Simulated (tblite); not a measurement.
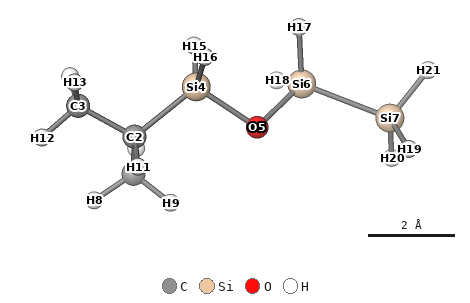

The starting structure (ball-and-stick view, seen at a tilt; atoms are numbered from 1 in the order of the input). Bond lengths as drawn: C–C 1.51 Å, C–H 1.10 to 1.13 Å, C–Si 1.86 Å, H–Si 1.47 to 1.50 Å, O–Si 1.72 to 1.73 Å and Si–Si 2.22 Å.

## Geometry relaxation, with input and output: C3H14OSi3 (part 1 of 4)

System: C3H14OSi3.
Method: GFN2-xTB geometry optimisation, gas phase (tblite 0.8.0).

It belongs to a series of runs on one base structure; here: H on Si replaced by iPr.

## Input
```
{"job": {"kind": "relax", "xc": "GFN2-xTB", "basis": "xTB"}, "charge": 0, "multiplicity": 1}
C     -1.716900    -0.572800    -1.355700
C     -1.881200    -0.566200     0.143200
C     -3.186700     0.097400     0.513900
Si    -0.419700     0.224600     0.978800
O      0.999100    -0.590600     0.430000
Si     2.209700     0.632000     0.408200
Si     4.249700    -0.175200     0.070200
H     -2.643300    -0.971000    -1.827300
H     -0.887000    -1.244900    -1.616200
H     -1.485200     0.428700    -1.740500
H     -1.968000    -1.646700     0.450800
H     -4.038400    -0.389500    -0.044700
H     -3.417800     0.004800     1.600200
H     -3.210500     1.169500     0.209300
H     -0.260200     1.645300     0.645600
H     -0.424800     0.026400     2.467200
H      2.073200     1.372900     1.672500
H      1.858500     1.533000    -0.694500
H      4.462800    -1.495800     0.668500
H      4.458200    -0.293400    -1.381000
H      5.219400     0.828600     0.555900
```

The first line tells a small driver script what to run in tblite; the rest is the geometry in Å.

Command:
```bash
OMP_NUM_THREADS=1 python <driver script> task.json out
```

## Log
```
step      E/eV     max force
  0    -622.58593    2.929
  1    -622.83628    1.827
  2    -622.92668    0.813
  3    -622.96161    0.766
  4    -623.04145    0.505
  5    -623.06406    0.582
  6    -623.13493    0.733
  7    -623.17681    0.547
  8    -623.20925    0.303
  9    -623.22980    0.283
 10    -623.24878    0.331
 11    -623.26314    0.312
 12    -623.27595    0.214
 13    -623.28617    0.186
 14    -623.29505    0.183
 15    -623.30255    0.200
 16    -623.30792    0.200
 17    -623.31266    0.176
 18    -623.31851    0.158
 19    -623.32578    0.203
 20    -623.33362    0.193
 21    -623.34051    0.194
 22    -623.34662    0.203
 23    -623.35369    0.188
 24    -623.36266    0.212
 25    -623.37124    0.210
 26    -623.37748    0.184
 27    -623.38290    0.161
 28    -623.38924    0.234
 29    -623.39612    0.232
 30    -623.40228    0.146
 31    -623.40691    0.145
 32    -623.41077    0.144
 33    -623.41522    0.174
 34    -623.42103    0.169
 35    -623.42803    0.189
 36    -623.43539    0.183
 37    -623.44216    0.172
 38    -623.44668    0.145
 39    -623.44944    0.101
 40    -623.45236    0.118
 41    -623.45562    0.141
 42    -623.45898    0.161
 43    -623.46207    0.147
 44    -623.46516    0.150
 45    -623.46864    0.147
 46    -623.47544    0.223
 47    -623.47986    0.208
 48    -623.48452    0.118
 49    -623.48791    0.143
 50    -623.49196    0.159
 51    -623.49692    0.210
 52    -623.50189    0.177
 53    -623.50488    0.092
 54    -623.50672    0.086
 55    -623.50834    0.087
 56    -623.50926    0.110
 57    -623.51027    0.078
 58    -623.51094    0.065
 59    -623.51193    0.063
 60    -623.51248    0.075
 61    -623.51338    0.066
 62    -623.51397    0.072
 63    -623.51453    0.075
 64    -623.51505    0.067
 65    -623.51562    0.059
 66    -623.51631    0.052
 67    -623.51719    0.077
 68    -623.51816    0.075
 69    -623.51903    0.061
 70    -623.51975    0.056
 71    -623.52049    0.060
 72    -623.52153    0.086
 73    -623.52298    0.106
 74    -623.52477    0.104
 75    -623.52669    0.107
 76    -623.52861    0.103
 77    -623.53025    0.102
 78    -623.53170    0.104
 79    -623.53297    0.070
 80    -623.53423    0.086
 81    -623.53551    0.093
 82    -623.53703    0.138
 83    -623.53838    0.105
 84    -623.53954    0.081
 85    -623.54050    0.068
 86    -623.54153    0.089
 87    -623.54240    0.088
 88    -623.54308    0.064
 89    -623.54358    0.063
 90    -623.54409    0.062
 91    -623.54467    0.065
 92    -623.54528    0.063
 93    -623.54574    0.051
 94    -623.54621    0.046
 95    -623.54666    0.049
 96    -623.54707    0.052
 97    -623.54757    0.058
 98    -623.54831    0.071
 99    -623.54939    0.083
100    -623.55073    0.079
101    -623.55179    0.070
102    -623.55275    0.067
103    -623.55347    0.068
104    -623.55487    0.072
105    -623.55601    0.081
106    -623.55719    0.075
107    -623.55817    0.067
108    -623.55910    0.063
109    -623.56007    0.061
110    -623.56107    0.096
111    -623.56186    0.072
112    -623.56259    0.060
113    -623.56327    0.053
114    -623.56365    0.043
115    -623.56403    0.041
116    -623.56427    0.034
117    -623.56451    0.036
118    -623.56482    0.045
119    -623.56515    0.036
120    -623.56541    0.037
121    -623.56569    0.038
122    -623.56599    0.046
123    -623.56632    0.043
124    -623.56660    0.035
125    -623.56682    0.034
126    -623.56704    0.038
127    -623.56730    0.045
128    -623.56765    0.043
129    -623.56803    0.042
130    -623.56847    0.058
131    -623.56900    0.062
132    -623.56984    0.079
133    -623.57063    0.058
134    -623.57132    0.049
135    -623.57185    0.047
136    -623.57233    0.048
137    -623.57251    0.098
138    -623.57342    0.056
139    -623.57407    0.050
140    -623.57493    0.053
141    -623.57539    0.050
142    -623.57598    0.047
143    -623.57645    0.054
144    -623.57717    0.052
145    -623.57786    0.065
146    -623.57826    0.047
147    -623.57864    0.040
148    -623.57940    0.064
149    -623.57988    0.065
150    -623.58044    0.049
151    -623.58070    0.030
152    -623.58088    0.031
153    -623.58115    0.045
154    -623.58144    0.041
155    -623.58164    0.029
156    -623.58178    0.025
157    -623.58190    0.029
158    -623.58209    0.038
159    -623.58234    0.049
160    -623.58264    0.045
161    -623.58290    0.030
162    -623.58311    0.029
163    -623.58330    0.026
164    -623.58350    0.036
165    -623.58368    0.039
166    -623.58383    0.029
167    -623.58393    0.019
168    -623.58400    0.018
169    -623.58407    0.020
170    -623.58415    0.020
171    -623.58424    0.021
172    -623.58432    0.014
173    -623.58437    0.011
174    -623.58440    0.012
175    -623.58443    0.013
176    -623.58447    0.015
177    -623.58452    0.014
178    -623.58456    0.012
179    -623.58460    0.011
180    -623.58462    0.011
181    -623.58465    0.012
182    -623.58467    0.009
```

## Trajectory as extended XYZ (Å, eV, eV/Å), 39 of the 183 frames kept, from step=0 to step=182
```
21
Properties=species:S:1:pos:R:3:forces:R:3 step=0 energy=-622.58593
C    -1.7169   -0.5728   -1.3557    0.0060  -0.4130  -0.7860
C    -1.8812   -0.5662    0.1432   -0.5630  -1.1520   0.2680
C    -3.1867    0.0974    0.5139   -1.3480   0.2690  -0.0210
Si   -0.4197    0.2246    0.9788    1.4310  -1.0960   0.4800
O     0.9991   -0.5906    0.4300   -0.3390   2.8170   0.7270
Si    2.2097    0.6320    0.4082   -1.3340  -0.8370   0.1000
Si    4.2497   -0.1752    0.0702    0.7210  -0.4650  -0.2440
H    -2.6433   -0.9710   -1.8273    0.6190   0.3830   0.0990
H    -0.8870   -1.2449   -1.6162   -0.2330   0.2830  -0.0840
H    -1.4852    0.4287   -1.7405   -0.2350  -0.3170   0.0090
H    -1.9680   -1.6467    0.4508    0.1270   0.8170  -0.0810
H    -4.0384   -0.3895   -0.0447    0.7540   0.3800   0.5660
H    -3.4178    0.0048    1.6002    0.2750   0.2200  -0.8050
H    -3.2105    1.1695    0.2093    0.1430  -0.7360   0.4090
H    -0.2602    1.6453    0.6456   -0.3980  -0.1060   0.0530
H    -0.4248    0.0264    2.4672   -0.0050   0.1350  -0.6480
H     2.0732    1.3729    1.6725    0.0620   0.0180  -0.1210
H     1.8585    1.5330   -0.6945   -0.0960   0.0880   0.0650
H     4.4628   -1.4958    0.6685    0.2520   0.0760  -0.0210
H     4.4582   -0.2934   -1.3810    0.2070  -0.0620   0.0890
H     5.2194    0.8286    0.5559   -0.0450  -0.3020  -0.0540
21
Properties=species:S:1:pos:R:3:forces:R:3 step=5 energy=-623.06406
C    -1.7119   -0.5937   -1.3665   -0.0410  -0.0550  -0.2430
C    -1.9039   -0.5947    0.1399   -0.0660  -0.2960  -0.0590
C    -3.2050    0.0890    0.5068   -0.1990   0.0440   0.0350
Si   -0.4511    0.1946    1.0075    0.1760   0.0950   0.0120
O     0.9708   -0.3997    0.4848    0.0820  -0.1240  -0.0460
Si    2.2242    0.6449    0.4028   -0.1510   0.1190   0.0270
Si    4.2704   -0.2149    0.0498    0.1110  -0.1610  -0.0590
H    -2.6141   -0.9507   -1.8581   -0.0460  -0.1180  -0.0890
H    -0.8826   -1.2371   -1.6473    0.0370   0.0040  -0.0260
H    -1.5131    0.4048   -1.7424    0.0450   0.1300   0.0180
H    -1.9762   -1.6328    0.4642   -0.0820  -0.1880   0.0090
H    -4.0333   -0.3821   -0.0191   -0.0820   0.0010  -0.0050
H    -3.4028    0.0295    1.5701    0.0370  -0.0700   0.1680
H    -3.1906    1.1395    0.2426    0.0600   0.1340  -0.1110
H    -0.3478    1.6000    0.6680   -0.4220   0.4000   0.0100
H    -0.4217    0.0303    2.4404   -0.1070  -0.0860   0.4010
H     2.0944    1.3817    1.6522    0.1910   0.2610   0.1610
H     1.8443    1.5456   -0.6774   -0.0030   0.2610  -0.1330
H     4.5184   -1.5076    0.6725    0.1920  -0.1090   0.0080
H     4.5025   -0.3109   -1.3879    0.1780  -0.1180  -0.0880
H     5.2204    0.7812    0.5513    0.0920  -0.1220   0.0110
21
Properties=species:S:1:pos:R:3:forces:R:3 step=10 energy=-623.24878
C    -1.7224   -0.6176   -1.3976    0.0140   0.0040   0.1650
C    -1.9251   -0.6490    0.1273    0.0830   0.0150  -0.0300
C    -3.2172    0.0773    0.5084    0.1170  -0.0930  -0.0260
Si   -0.4964    0.2144    1.0510   -0.1860   0.1260  -0.1650
O     0.9644   -0.2763    0.5212   -0.0300   0.0300   0.0220
Si    2.2527    0.7289    0.3953    0.0900   0.0750   0.0060
Si    4.2865   -0.2855    0.0173   -0.0590   0.0690   0.0520
H    -2.6048   -0.9814   -1.9311    0.0680  -0.0130   0.1530
H    -0.8684   -1.2277   -1.6925   -0.0630   0.0270   0.0920
H    -1.5310    0.4034   -1.7298   -0.0420  -0.0420   0.0380
H    -2.0214   -1.6920    0.4617    0.0260   0.1500  -0.1740
H    -4.0751   -0.3673    0.0058    0.0000   0.0140   0.0050
H    -3.3793    0.0266    1.5822   -0.0130  -0.0410   0.0040
H    -3.1583    1.1282    0.2354   -0.0360  -0.0250  -0.0600
H    -0.6069    1.6567    0.7147   -0.0650  -0.2660   0.1860
H    -0.4642    0.0076    2.5054   -0.0950  -0.0010  -0.1630
H     2.2011    1.4840    1.6669    0.1570   0.0240  -0.1980
H     1.8437    1.6464   -0.6877    0.1570   0.0190   0.1180
H     4.6415   -1.5587    0.6691   -0.1220   0.0830  -0.1430
H     4.6131   -0.3827   -1.4166   -0.0390  -0.1120   0.1400
H     5.2587    0.6816    0.5480    0.0380  -0.0430  -0.0240
21
Properties=species:S:1:pos:R:3:forces:R:3 step=14 energy=-623.29505
C    -1.7233   -0.6200   -1.3866    0.0390   0.0300  -0.1390
C    -1.9226   -0.6551    0.1226   -0.1040  -0.0150  -0.0220
C    -3.2099    0.0646    0.5069   -0.1250   0.0630   0.0030
Si   -0.5217    0.2244    1.0436    0.0630  -0.1340   0.0610
O     0.9590   -0.2255    0.5350    0.0290   0.1060  -0.0320
Si    2.2660    0.7556    0.3925    0.0210  -0.0400  -0.0210
Si    4.2787   -0.2890    0.0180    0.0540   0.0190   0.0040
H    -2.5939   -0.9994   -1.9192   -0.1010  -0.0170   0.0610
H    -0.8712   -1.2216   -1.6847    0.1340  -0.0540   0.0450
H    -1.5436    0.3985   -1.7169   -0.0200   0.1100  -0.0670
H    -2.0285   -1.6954    0.4250    0.0680  -0.1480   0.0840
H    -4.0832   -0.3600    0.0158    0.0210  -0.1400  -0.0570
H    -3.3717    0.0137    1.5807    0.0160   0.0200   0.0120
H    -3.1566    1.1111    0.2189   -0.0050   0.0490   0.0340
H    -0.7082    1.6463    0.7662    0.0280   0.1410   0.0230
H    -0.5055   -0.0015    2.4868   -0.0640  -0.0520   0.0230
H     2.2751    1.5320    1.6379    0.0700   0.0660   0.0230
H     1.8820    1.6911   -0.6718    0.0800   0.0600  -0.0360
H     4.6491   -1.5628    0.6379   -0.1560  -0.0780   0.0200
H     4.6378   -0.4330   -1.3971   -0.0810  -0.0350  -0.0270
H     5.2832    0.6429    0.5425    0.0340   0.0500   0.0080
21
Properties=species:S:1:pos:R:3:forces:R:3 step=19 energy=-623.32578
C    -1.7200   -0.6172   -1.3953   -0.0270  -0.0390   0.0920
C    -1.9307   -0.6617    0.1183    0.1410   0.0040  -0.0150
C    -3.2235    0.0561    0.5003    0.0830  -0.0990  -0.0060
Si   -0.5313    0.2201    1.0501   -0.0090   0.1890  -0.0740
O     0.9626   -0.1741    0.5294   -0.0130   0.0910   0.0330
Si    2.2887    0.7797    0.3868    0.0300   0.1310   0.0240
Si    4.2907   -0.2869    0.0222   -0.0090  -0.0950  -0.0170
H    -2.6049   -1.0136   -1.8974    0.1320   0.0070  -0.0800
H    -0.8495   -1.2173   -1.6648   -0.1220   0.0970  -0.0620
H    -1.5586    0.4092   -1.7318   -0.0290  -0.1410   0.0140
H    -2.0131   -1.7152    0.4170   -0.0190   0.1630  -0.0090
H    -4.0823   -0.3956    0.0069   -0.0180   0.0050   0.0110
H    -3.3703    0.0118    1.5755   -0.0770  -0.0320   0.0350
H    -3.1692    1.1055    0.2184   -0.0600  -0.0480  -0.0500
H    -0.7449    1.6603    0.8134    0.0790  -0.1070   0.0410
H    -0.5529   -0.0322    2.4848    0.0240  -0.0880   0.0980
H     2.3456    1.5795    1.6224   -0.0140  -0.0200  -0.0130
H     1.9410    1.7360   -0.6746    0.0340  -0.0010  -0.0240
H     4.5852   -1.5911    0.6283   -0.0860   0.0340   0.0480
H     4.6175   -0.4741   -1.3962   -0.0300   0.0250  -0.0150
H     5.3110    0.6377    0.5406   -0.0100  -0.0750  -0.0320
21
Properties=species:S:1:pos:R:3:forces:R:3 step=24 energy=-623.36266
C    -1.7221   -0.6262   -1.3941    0.0350   0.0450  -0.0790
C    -1.9139   -0.6595    0.1160   -0.1110   0.0540   0.0360
C    -3.2287    0.0209    0.4960   -0.0660   0.0750  -0.0020
Si   -0.5466    0.2531    1.0750    0.0170  -0.1350   0.1230
O     0.9682   -0.0214    0.5457    0.0450  -0.0520   0.0250
Si    2.3417    0.8612    0.3803   -0.0260  -0.0140  -0.0230
Si    4.2898   -0.3202    0.0139   -0.1610   0.0740  -0.0080
H    -2.5807   -1.0455   -1.9145   -0.0720  -0.0970   0.0290
H    -0.8408   -1.1894   -1.6786    0.1200  -0.0840  -0.0310
H    -1.5947    0.3910   -1.7485    0.0160   0.1670   0.0040
H    -1.9946   -1.7055    0.4176    0.0930  -0.0700   0.0660
H    -4.0819   -0.4485    0.0052    0.0640  -0.0510   0.0150
H    -3.3917   -0.0086    1.5726    0.0250  -0.0610  -0.0590
H    -3.2069    1.0672    0.1978   -0.0400  -0.0080  -0.0200
H    -0.8038    1.6756    0.9006   -0.0010   0.2100   0.0310
H    -0.6076   -0.1117    2.5005    0.1130   0.0110  -0.1530
H     2.4503    1.6573    1.6075   -0.0260   0.0500   0.0670
H     2.0363    1.8148   -0.6943    0.0120   0.0190  -0.0330
H     4.4786   -1.6301    0.6426   -0.0180   0.0120   0.0450
H     4.5926   -0.5302   -1.4069   -0.0080   0.0010   0.0070
H     5.3477    0.5726    0.5201   -0.0120  -0.1470  -0.0410
21
Properties=species:S:1:pos:R:3:forces:R:3 step=29 energy=-623.39612
C    -1.7119   -0.6193   -1.4026    0.0250  -0.0290   0.0480
C    -1.9006   -0.6355    0.1158    0.1170  -0.0270  -0.0530
C    -3.2413   -0.0009    0.4847    0.0310  -0.0850  -0.0460
Si   -0.5391    0.2820    1.0925    0.0110   0.1510  -0.1760
O     0.9869    0.0489    0.5599   -0.0580   0.0380  -0.0090
Si    2.3575    0.9310    0.3806   -0.0570   0.0020   0.0550
Si    4.2325   -0.3321    0.0102    0.0360  -0.0510  -0.0100
H    -2.5643   -1.0912   -1.8997    0.0650   0.1070   0.0460
H    -0.8170   -1.1732   -1.6880   -0.0150   0.1120   0.0510
H    -1.6180    0.4071   -1.7615   -0.0300  -0.1300  -0.0140
H    -1.9354   -1.6840    0.4381    0.0180   0.0630  -0.0380
H    -4.0602   -0.5227   -0.0040   -0.0600  -0.0560  -0.0710
H    -3.4135   -0.0481    1.5566    0.0510   0.0580   0.0300
H    -3.2711    1.0393    0.1699    0.0000   0.0080   0.0450
H    -0.7770    1.7306    0.9851   -0.0320  -0.1150   0.0600
H    -0.5918   -0.1839    2.4758    0.1100   0.0220   0.0770
H     2.4986    1.7199    1.6145   -0.0720   0.0420  -0.0450
H     2.1223    1.8694   -0.7260   -0.0990   0.0280   0.0450
H     4.3356   -1.6344    0.6744    0.0020  -0.0090  -0.0130
H     4.5330   -0.5604   -1.4081   -0.0390  -0.0560   0.0000
H     5.3661    0.4748    0.4860   -0.0040  -0.0720   0.0170
```

Run time: the GFN2-xTB geometry optimisation behind this (21 atoms in its input) needed 3.2 s of wall time on one thread of Arm Neoverse N1, with a peak memory of 0.18 GiB. The host was shared with other jobs, which can slow a run.
